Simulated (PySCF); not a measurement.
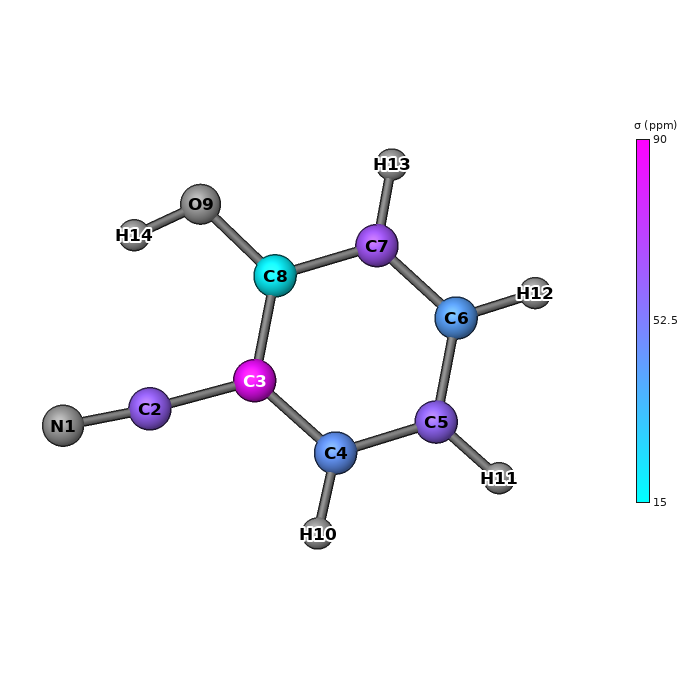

Atoms are coloured by their isotropic NMR shieldings (C only, the others grey). Computed geometry: PBE0-D3(BJ)/def2-SVP optimisation. No frequency run is at hand to confirm it as a minimum. Level of theory: GIAO PBE0/pcSseg-1 NMR shielding, non-relativistic, IEF-PCM chloroform (PySCF 2.14.0).

List the isotropic NMR shieldings of the C atoms.

```tsv
atom	σ (ppm)
C2	60.7
C3	85.5
C4	45.0
C5	59.1
C6	41.8
C7	64.1
C8	18.0
```

The PBE0/pcSseg-1 NMR shielding run behind this (14 atoms in its input) needed 64 s (wall time) on one thread (processor not recorded).
